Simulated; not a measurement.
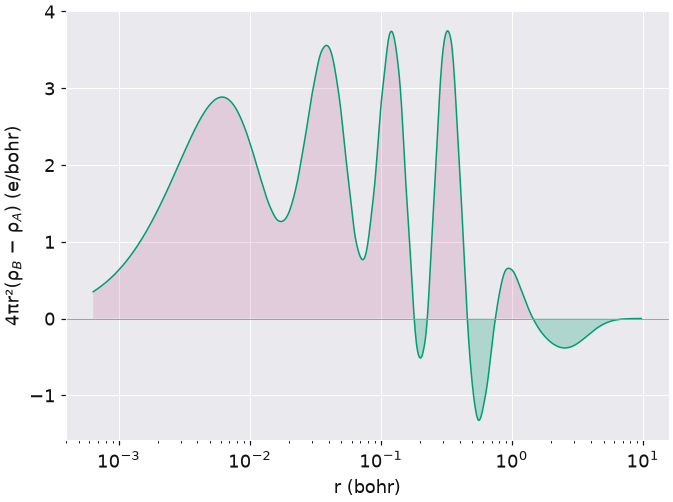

Two nuclei with the same 78 electrons, [Xe] 4f14 5d9 6s1 (5d3/2: 4, 5d5/2: 5), were computed: Au⁺; Pt. Computed with the in-house radial solver: Dirac Kohn-Sham, LDA (Slater exchange, Perdew-Wang correlation), spin-unpolarised, spherical densities, point nucleus.

The plot shows the radial density of run B less that of run A; on the logarithmic r axis, areas aren't charges.

Assign A and B and describe the change of the density.

Answer. A is Pt; B is Au⁺. B holds 1.2 electrons more than A where the difference is positive (most at r = 0.32 bohr) and 1.2 electrons fewer where it is negative (most at r = 0.56 bohr), with no net change. The larger nuclear charge draws every shell in.

Time and hardware: of two timed runs behind this, the shorter needed 0.24 s of wall time and the longer 0.26 s, on one thread (processor not recorded).
